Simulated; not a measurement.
# Molecular dynamics, with input and output: GaHCl₂O (part 1 of 2)

- system: GaHCl₂O
- method: RKS PBE0/def2-SVP

It belongs to a series of runs on one base structure; here: dynamics from the last frame of an earlier run. Figures and captions count atoms from 1; the log counts them from 0 in places.

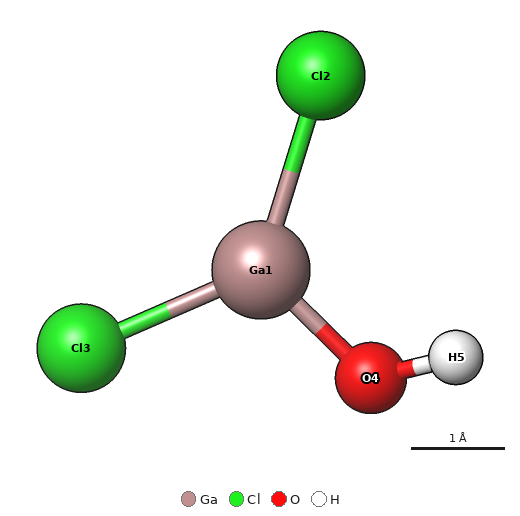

The starting structure (ball-and-stick view, seen on its broad side; atoms are numbered from 1 in the order of the input). Sticks mark near contacts. Bond lengths as drawn: Cl–Ga 2.12 to 2.20 Å, Ga–O 1.66 Å and H–O 1.05 Å.

Summary:

```json
{"quantity": "outcome", "value": "finished"}
{"quantity": "mean temperature over the second half", "value": "415 K"}
{"quantity": "trajectory", "value": "150 steps, 37.5 fs"}
{"quantity": "ensemble", "value": "nvt_langevin"}
{"quantity": "temperature in the input", "value": "500.0 K"}
{"quantity": "time step", "value": "0.25 fs"}
{"quantity": "potential energy (last step)", "value": "−79456.8846 eV"}
{"quantity": "mean-field energy (last step)", "value": "−79456.8846 eV"}
{"quantity": "largest force (length of the vector) (last step)", "value": "2.099 eV/Å"}
{"quantity": "hardware", "value": "1 thread of Arm Neoverse V1, 24 GiB of memory available, shared host"}
{"quantity": "wall time", "value": "9.6 min"}
{"quantity": "peak memory", "value": "0.19 GiB"}
```

So short a trajectory is not equilibrated. The logged temperature at the start can lie below the typed one, since it is counted over all degrees of freedom.

Input:
```yaml
crystal:
  periodic: [false, false, false]
  atoms:
    - { symbol: Ga, position_ang: [0.111287, -0.102727, -0.012733] }
    - { symbol: Cl, position_ang: [-0.178939, -0.069215, 2.17261] }
    - { symbol: Cl, position_ang: [1.860438, 0.165954, -1.180597] }
    - { symbol: O, position_ang: [-1.233333, -0.357469, -0.960773] }
    - { symbol: H, position_ang: [-2.168119, -0.087899, -0.56354] }
basis:
  gaussian: { orbitals: def2-SVP }
hamiltonian:
  xc: pbe0
md:
  timestep: 0.25
  n_steps: 150
  ensemble: nvt_langevin
  temperature: 500.0
  initial_velocities: maxwell_boltzmann
  seed: 318543
  friction: 0.01
```

Launch command:
```bash
dft run input.yaml --threads 1 --pin off --max-ram 2048MiB --backend cpu --events-out ev --progress --plain --runs-dir out
```

What the program printed:
```
Engine: dft, aarch64-unknown-linux-gnu
Functional definition: PBE0
  parameter a = 0.25
  parameter kappa = 0.804
  parameter beta = 0.06672455060314922
  exchange = (1 - a)*pbe_x(kappa = kappa, mu = beta*pi^2/3) + a*exact_x
  correlation = pbe_c(beta = beta)
865 factors; integrals over basis functions are off by at most 4.6e-4 eV
mean field evaluation 1: about -79451.4220 eV, gradient 5.4e1 eV
mean field evaluation 2: about -79432.0504 eV, gradient 1.1e2 eV
mean field evaluation 4: about -79456.5030 eV, gradient 6.5e0 eV
mean field evaluation 8: about -79456.5810 eV, gradient 7.2e-2 eV
mean field -79456.58096509 eV, -2919.9754928620 hartree, gradient 1.7e-5 eV, S^2 0.000000; 0 other end points of the search recorded, 0 dependent functions left out
the calculation of the forces begins
reference -79456.58099080 eV, -2919.9754938068 hartree; 37, 37 occupied and 50, 50 virtual orbitals, 865 factors
md step     0: t =     0.00 fs  T =   400.0 K  F+E_penalty+E_count = -79456.58096509 eV  E_kin = 0.258520 eV  (24 SCF iters)
these checks for a lower state are left out or cut short: starts, cluster_reference, orbital_swaps, neighbouring_geometries, increment
865 factors; integrals over basis functions are off by at most 4.6e-4 eV
mean field evaluation 16: about -79456.5960 eV, gradient 3.9e-1 eV
mean field -79456.59783364 eV, -2919.9761127700 hartree, gradient 1.7e-5 eV, S^2 0.000000; 0 other end points of the search recorded, 0 dependent functions left out
the calculation of the forces begins
reference -79456.59785934 eV, -2919.9761137143 hartree; 37, 37 occupied and 50, 50 virtual orbitals, 865 factors
md step     1: t =     0.25 fs  T =   402.1 K  F+E_penalty+E_count = -79456.59783364 eV  E_kin = 0.259858 eV  (22 SCF iters)
[... from here on the SCF iterations and repeated set-up lines of each step are left out, up to the last step ...]
md step     2: t =     0.50 fs  T =   422.4 K  F+E_penalty+E_count = -79456.61985946 eV  E_kin = 0.273001 eV  (28 SCF iters)
md step     3: t =     0.75 fs  T =   465.4 K  F+E_penalty+E_count = -79456.64616402 eV  E_kin = 0.300820 eV  (27 SCF iters)
md step     4: t =     1.00 fs  T =   501.6 K  F+E_penalty+E_count = -79456.67614054 eV  E_kin = 0.324183 eV  (27 SCF iters)
md step     5: t =     1.25 fs  T =   572.2 K  F+E_penalty+E_count = -79456.70775221 eV  E_kin = 0.369816 eV  (27 SCF iters)
md step     6: t =     1.50 fs  T =   626.5 K  F+E_penalty+E_count = -79456.73747861 eV  E_kin = 0.404907 eV  (27 SCF iters)
md step     7: t =     1.75 fs  T =   642.7 K  F+E_penalty+E_count = -79456.76120491 eV  E_kin = 0.415384 eV  (27 SCF iters)
md step     8: t =     2.00 fs  T =   670.7 K  F+E_penalty+E_count = -79456.77602350 eV  E_kin = 0.433467 eV  (26 SCF iters)
md step     9: t =     2.25 fs  T =   629.3 K  F+E_penalty+E_count = -79456.77916759 eV  E_kin = 0.406720 eV  (26 SCF iters)
md step    10: t =     2.50 fs  T =   598.8 K  F+E_penalty+E_count = -79456.77031187 eV  E_kin = 0.386977 eV  (26 SCF iters)
md step    11: t =     2.75 fs  T =   580.4 K  F+E_penalty+E_count = -79456.75144566 eV  E_kin = 0.375130 eV  (26 SCF iters)
md step    12: t =     3.00 fs  T =   528.9 K  F+E_penalty+E_count = -79456.72524674 eV  E_kin = 0.341818 eV  (26 SCF iters)
md step    13: t =     3.25 fs  T =   469.1 K  F+E_penalty+E_count = -79456.69596358 eV  E_kin = 0.303165 eV  (27 SCF iters)
md step    14: t =     3.50 fs  T =   446.8 K  F+E_penalty+E_count = -79456.66892795 eV  E_kin = 0.288768 eV  (27 SCF iters)
md step    15: t =     3.75 fs  T =   434.7 K  F+E_penalty+E_count = -79456.64914588 eV  E_kin = 0.280954 eV  (27 SCF iters)
md step    16: t =     4.00 fs  T =   421.6 K  F+E_penalty+E_count = -79456.64264357 eV  E_kin = 0.272474 eV  (27 SCF iters)
md step    17: t =     4.25 fs  T =   464.8 K  F+E_penalty+E_count = -79456.65281786 eV  E_kin = 0.300376 eV  (27 SCF iters)
md step    18: t =     4.50 fs  T =   473.1 K  F+E_penalty+E_count = -79456.67715559 eV  E_kin = 0.305752 eV  (25 SCF iters)
md step    19: t =     4.75 fs  T =   544.4 K  F+E_penalty+E_count = -79456.71186881 eV  E_kin = 0.351855 eV  (27 SCF iters)
md step    20: t =     5.00 fs  T =   558.1 K  F+E_penalty+E_count = -79456.75010484 eV  E_kin = 0.360673 eV  (27 SCF iters)
md step    21: t =     5.25 fs  T =   586.6 K  F+E_penalty+E_count = -79456.78569306 eV  E_kin = 0.379145 eV  (27 SCF iters)
md step    22: t =     5.50 fs  T =   602.1 K  F+E_penalty+E_count = -79456.81504479 eV  E_kin = 0.389159 eV  (27 SCF iters)
md step    23: t =     5.75 fs  T =   654.6 K  F+E_penalty+E_count = -79456.83497335 eV  E_kin = 0.423063 eV  (27 SCF iters)
md step    24: t =     6.00 fs  T =   668.2 K  F+E_penalty+E_count = -79456.84345108 eV  E_kin = 0.431836 eV  (27 SCF iters)
md step    25: t =     6.25 fs  T =   671.3 K  F+E_penalty+E_count = -79456.84098758 eV  E_kin = 0.433835 eV  (27 SCF iters)
md step    26: t =     6.50 fs  T =   637.0 K  F+E_penalty+E_count = -79456.82905792 eV  E_kin = 0.411723 eV  (27 SCF iters)
md step    27: t =     6.75 fs  T =   660.7 K  F+E_penalty+E_count = -79456.80917423 eV  E_kin = 0.427040 eV  (27 SCF iters)
md step    28: t =     7.00 fs  T =   624.8 K  F+E_penalty+E_count = -79456.78368260 eV  E_kin = 0.403830 eV  (27 SCF iters)
md step    29: t =     7.25 fs  T =   575.4 K  F+E_penalty+E_count = -79456.75615734 eV  E_kin = 0.371888 eV  (28 SCF iters)
md step    30: t =     7.50 fs  T =   551.4 K  F+E_penalty+E_count = -79456.72988148 eV  E_kin = 0.356396 eV  (27 SCF iters)
md step    31: t =     7.75 fs  T =   514.1 K  F+E_penalty+E_count = -79456.70736508 eV  E_kin = 0.332248 eV  (27 SCF iters)
md step    32: t =     8.00 fs  T =   503.2 K  F+E_penalty+E_count = -79456.69167055 eV  E_kin = 0.325246 eV  (27 SCF iters)
md step    33: t =     8.25 fs  T =   500.1 K  F+E_penalty+E_count = -79456.68399576 eV  E_kin = 0.323202 eV  (22 SCF iters)
md step    34: t =     8.50 fs  T =   492.0 K  F+E_penalty+E_count = -79456.68479903 eV  E_kin = 0.318001 eV  (22 SCF iters)
md step    35: t =     8.75 fs  T =   506.7 K  F+E_penalty+E_count = -79456.69478445 eV  E_kin = 0.327469 eV  (22 SCF iters)
md step    36: t =     9.00 fs  T =   559.6 K  F+E_penalty+E_count = -79456.71285010 eV  E_kin = 0.361639 eV  (27 SCF iters)
md step    37: t =     9.25 fs  T =   602.8 K  F+E_penalty+E_count = -79456.73658469 eV  E_kin = 0.389586 eV  (27 SCF iters)
md step    38: t =     9.50 fs  T =   663.0 K  F+E_penalty+E_count = -79456.76451253 eV  E_kin = 0.428497 eV  (25 SCF iters)
md step    39: t =     9.75 fs  T =   727.6 K  F+E_penalty+E_count = -79456.79569771 eV  E_kin = 0.470275 eV  (27 SCF iters)
md step    40: t =    10.00 fs  T =   766.2 K  F+E_penalty+E_count = -79456.82647494 eV  E_kin = 0.495172 eV  (27 SCF iters)
md step    41: t =    10.25 fs  T =   757.5 K  F+E_penalty+E_count = -79456.85225665 eV  E_kin = 0.489593 eV  (27 SCF iters)
md step    42: t =    10.50 fs  T =   800.7 K  F+E_penalty+E_count = -79456.87075458 eV  E_kin = 0.517470 eV  (27 SCF iters)
md step    43: t =    10.75 fs  T =   835.7 K  F+E_penalty+E_count = -79456.87993929 eV  E_kin = 0.540137 eV  (27 SCF iters)
md step    44: t =    11.00 fs  T =   800.2 K  F+E_penalty+E_count = -79456.87739619 eV  E_kin = 0.517163 eV  (26 SCF iters)
md step    45: t =    11.25 fs  T =   773.0 K  F+E_penalty+E_count = -79456.86210683 eV  E_kin = 0.499595 eV  (26 SCF iters)
md step    46: t =    11.50 fs  T =   761.9 K  F+E_penalty+E_count = -79456.83538534 eV  E_kin = 0.492426 eV  (27 SCF iters)
md step    47: t =    11.75 fs  T =   702.1 K  F+E_penalty+E_count = -79456.80070103 eV  E_kin = 0.453779 eV  (27 SCF iters)
md step    48: t =    12.00 fs  T =   643.2 K  F+E_penalty+E_count = -79456.76409426 eV  E_kin = 0.415699 eV  (27 SCF iters)
md step    49: t =    12.25 fs  T =   605.9 K  F+E_penalty+E_count = -79456.73429191 eV  E_kin = 0.391577 eV  (27 SCF iters)
md step    50: t =    12.50 fs  T =   554.0 K  F+E_penalty+E_count = -79456.71601882 eV  E_kin = 0.358077 eV  (27 SCF iters)
md step    51: t =    12.75 fs  T =   532.5 K  F+E_penalty+E_count = -79456.71239180 eV  E_kin = 0.344183 eV  (27 SCF iters)
md step    52: t =    13.00 fs  T =   532.8 K  F+E_penalty+E_count = -79456.72375069 eV  E_kin = 0.344330 eV  (27 SCF iters)
md step    53: t =    13.25 fs  T =   514.9 K  F+E_penalty+E_count = -79456.74528436 eV  E_kin = 0.332790 eV  (27 SCF iters)
md step    54: t =    13.50 fs  T =   532.9 K  F+E_penalty+E_count = -79456.77145184 eV  E_kin = 0.344437 eV  (27 SCF iters)
md step    55: t =    13.75 fs  T =   580.5 K  F+E_penalty+E_count = -79456.79902128 eV  E_kin = 0.375149 eV  (27 SCF iters)
md step    56: t =    14.00 fs  T =   608.6 K  F+E_penalty+E_count = -79456.82336811 eV  E_kin = 0.393317 eV  (27 SCF iters)
md step    57: t =    14.25 fs  T =   634.6 K  F+E_penalty+E_count = -79456.83969655 eV  E_kin = 0.410118 eV  (26 SCF iters)
md step    58: t =    14.50 fs  T =   661.9 K  F+E_penalty+E_count = -79456.84570879 eV  E_kin = 0.427754 eV  (28 SCF iters)
md step    59: t =    14.75 fs  T =   645.3 K  F+E_penalty+E_count = -79456.84034792 eV  E_kin = 0.417066 eV  (27 SCF iters)
md step    60: t =    15.00 fs  T =   625.5 K  F+E_penalty+E_count = -79456.82451392 eV  E_kin = 0.404274 eV  (27 SCF iters)
md step    61: t =    15.25 fs  T =   598.9 K  F+E_penalty+E_count = -79456.80025357 eV  E_kin = 0.387075 eV  (27 SCF iters)
md step    62: t =    15.50 fs  T =   528.4 K  F+E_penalty+E_count = -79456.77070278 eV  E_kin = 0.341530 eV  (27 SCF iters)
md step    63: t =    15.75 fs  T =   448.9 K  F+E_penalty+E_count = -79456.74005514 eV  E_kin = 0.290100 eV  (27 SCF iters)
md step    64: t =    16.00 fs  T =   401.7 K  F+E_penalty+E_count = -79456.71135148 eV  E_kin = 0.259640 eV  (27 SCF iters)
md step    65: t =    16.25 fs  T =   358.7 K  F+E_penalty+E_count = -79456.68744161 eV  E_kin = 0.231842 eV  (27 SCF iters)
md step    66: t =    16.50 fs  T =   336.7 K  F+E_penalty+E_count = -79456.66946080 eV  E_kin = 0.217595 eV  (23 SCF iters)
md step    67: t =    16.75 fs  T =   298.7 K  F+E_penalty+E_count = -79456.65807329 eV  E_kin = 0.193056 eV  (22 SCF iters)
md step    68: t =    17.00 fs  T =   296.6 K  F+E_penalty+E_count = -79456.65361670 eV  E_kin = 0.191662 eV  (22 SCF iters)
md step    69: t =    17.25 fs  T =   315.7 K  F+E_penalty+E_count = -79456.65458358 eV  E_kin = 0.204026 eV  (22 SCF iters)
md step    70: t =    17.50 fs  T =   308.0 K  F+E_penalty+E_count = -79456.66189850 eV  E_kin = 0.199049 eV  (22 SCF iters)
md step    71: t =    17.75 fs  T =   322.4 K  F+E_penalty+E_count = -79456.67642046 eV  E_kin = 0.208384 eV  (22 SCF iters)
md step    72: t =    18.00 fs  T =   370.5 K  F+E_penalty+E_count = -79456.69669851 eV  E_kin = 0.239461 eV  (27 SCF iters)
md step    73: t =    18.25 fs  T =   407.2 K  F+E_penalty+E_count = -79456.72043798 eV  E_kin = 0.263143 eV  (27 SCF iters)
md step    74: t =    18.50 fs  T =   427.7 K  F+E_penalty+E_count = -79456.74603962 eV  E_kin = 0.276420 eV  (27 SCF iters)
md step    75: t =    18.75 fs  T =   464.2 K  F+E_penalty+E_count = -79456.77118913 eV  E_kin = 0.300007 eV  (27 SCF iters)
md step    76: t =    19.00 fs  T =   504.2 K  F+E_penalty+E_count = -79456.79293407 eV  E_kin = 0.325870 eV  (27 SCF iters)
md step    77: t =    19.25 fs  T =   491.5 K  F+E_penalty+E_count = -79456.80810744 eV  E_kin = 0.317662 eV  (27 SCF iters)
md step    78: t =    19.50 fs  T =   453.3 K  F+E_penalty+E_count = -79456.81467986 eV  E_kin = 0.292953 eV  (26 SCF iters)
md step    79: t =    19.75 fs  T =   456.7 K  F+E_penalty+E_count = -79456.81230856 eV  E_kin = 0.295194 eV  (27 SCF iters)
md step    80: t =    20.00 fs  T =   447.6 K  F+E_penalty+E_count = -79456.80089647 eV  E_kin = 0.289273 eV  (27 SCF iters)
md step    81: t =    20.25 fs  T =   448.1 K  F+E_penalty+E_count = -79456.78104512 eV  E_kin = 0.289620 eV  (28 SCF iters)
md step    82: t =    20.50 fs  T =   430.7 K  F+E_penalty+E_count = -79456.75421865 eV  E_kin = 0.278373 eV  (27 SCF iters)
md step    83: t =    20.75 fs  T =   384.0 K  F+E_penalty+E_count = -79456.72502550 eV  E_kin = 0.248175 eV  (27 SCF iters)
md step    84: t =    21.00 fs  T =   327.3 K  F+E_penalty+E_count = -79456.69967205 eV  E_kin = 0.211560 eV  (27 SCF iters)
md step    85: t =    21.25 fs  T =   296.7 K  F+E_penalty+E_count = -79456.68358422 eV  E_kin = 0.191766 eV  (27 SCF iters)
md step    86: t =    21.50 fs  T =   301.4 K  F+E_penalty+E_count = -79456.68016601 eV  E_kin = 0.194803 eV  (22 SCF iters)
md step    87: t =    21.75 fs  T =   334.1 K  F+E_penalty+E_count = -79456.68834946 eV  E_kin = 0.215903 eV  (22 SCF iters)
md step    88: t =    22.00 fs  T =   355.4 K  F+E_penalty+E_count = -79456.70643596 eV  E_kin = 0.229713 eV  (27 SCF iters)
md step    89: t =    22.25 fs  T =   411.3 K  F+E_penalty+E_count = -79456.73258299 eV  E_kin = 0.265830 eV  (27 SCF iters)
md step    90: t =    22.50 fs  T =   449.0 K  F+E_penalty+E_count = -79456.76196195 eV  E_kin = 0.290161 eV  (27 SCF iters)
md step    91: t =    22.75 fs  T =   476.7 K  F+E_penalty+E_count = -79456.78886309 eV  E_kin = 0.308100 eV  (28 SCF iters)
md step    92: t =    23.00 fs  T =   506.9 K  F+E_penalty+E_count = -79456.80957494 eV  E_kin = 0.327639 eV  (27 SCF iters)
md step    93: t =    23.25 fs  T =   538.1 K  F+E_penalty+E_count = -79456.82193635 eV  E_kin = 0.347766 eV  (27 SCF iters)
md step    94: t =    23.50 fs  T =   586.7 K  F+E_penalty+E_count = -79456.82430469 eV  E_kin = 0.379212 eV  (27 SCF iters)
md step    95: t =    23.75 fs  T =   553.5 K  F+E_penalty+E_count = -79456.81698002 eV  E_kin = 0.357714 eV  (27 SCF iters)
md step    96: t =    24.00 fs  T =   509.0 K  F+E_penalty+E_count = -79456.80261756 eV  E_kin = 0.328996 eV  (28 SCF iters)
md step    97: t =    24.25 fs  T =   473.6 K  F+E_penalty+E_count = -79456.78406839 eV  E_kin = 0.306116 eV  (27 SCF iters)
md step    98: t =    24.50 fs  T =   446.5 K  F+E_penalty+E_count = -79456.76457907 eV  E_kin = 0.288579 eV  (26 SCF iters)
md step    99: t =    24.75 fs  T =   410.7 K  F+E_penalty+E_count = -79456.74642861 eV  E_kin = 0.265434 eV  (28 SCF iters)
md step   100: t =    25.00 fs  T =   393.4 K  F+E_penalty+E_count = -79456.73076363 eV  E_kin = 0.254247 eV  (22 SCF iters)
md step   101: t =    25.25 fs  T =   379.2 K  F+E_penalty+E_count = -79456.71889121 eV  E_kin = 0.245107 eV  (23 SCF iters)
md step   102: t =    25.50 fs  T =   343.1 K  F+E_penalty+E_count = -79456.71242295 eV  E_kin = 0.221746 eV  (22 SCF iters)
md step   103: t =    25.75 fs  T =   338.1 K  F+E_penalty+E_count = -79456.71229499 eV  E_kin = 0.218483 eV  (22 SCF iters)
md step   104: t =    26.00 fs  T =   349.1 K  F+E_penalty+E_count = -79456.71792664 eV  E_kin = 0.225621 eV  (22 SCF iters)
md step   105: t =    26.25 fs  T =   363.4 K  F+E_penalty+E_count = -79456.72879950 eV  E_kin = 0.234862 eV  (22 SCF iters)
md step   106: t =    26.50 fs  T =   369.6 K  F+E_penalty+E_count = -79456.74340635 eV  E_kin = 0.238881 eV  (22 SCF iters)
md step   107: t =    26.75 fs  T =   402.0 K  F+E_penalty+E_count = -79456.76173870 eV  E_kin = 0.259818 eV  (23 SCF iters)
md step   108: t =    27.00 fs  T =   413.9 K  F+E_penalty+E_count = -79456.78313806 eV  E_kin = 0.267532 eV  (27 SCF iters)
md step   109: t =    27.25 fs  T =   437.2 K  F+E_penalty+E_count = -79456.80524955 eV  E_kin = 0.282538 eV  (27 SCF iters)
md step   110: t =    27.50 fs  T =   473.9 K  F+E_penalty+E_count = -79456.82694838 eV  E_kin = 0.306272 eV  (27 SCF iters)
md step   111: t =    27.75 fs  T =   506.3 K  F+E_penalty+E_count = -79456.84668802 eV  E_kin = 0.327232 eV  (27 SCF iters)
md step   112: t =    28.00 fs  T =   531.3 K  F+E_penalty+E_count = -79456.86205125 eV  E_kin = 0.343350 eV  (28 SCF iters)
md step   113: t =    28.25 fs  T =   548.6 K  F+E_penalty+E_count = -79456.87058669 eV  E_kin = 0.354587 eV  (27 SCF iters)
md step   114: t =    28.50 fs  T =   523.8 K  F+E_penalty+E_count = -79456.87087715 eV  E_kin = 0.338562 eV  (27 SCF iters)
md step   115: t =    28.75 fs  T =   507.9 K  F+E_penalty+E_count = -79456.86347250 eV  E_kin = 0.328256 eV  (27 SCF iters)
md step   116: t =    29.00 fs  T =   479.5 K  F+E_penalty+E_count = -79456.84963306 eV  E_kin = 0.309929 eV  (27 SCF iters)
```
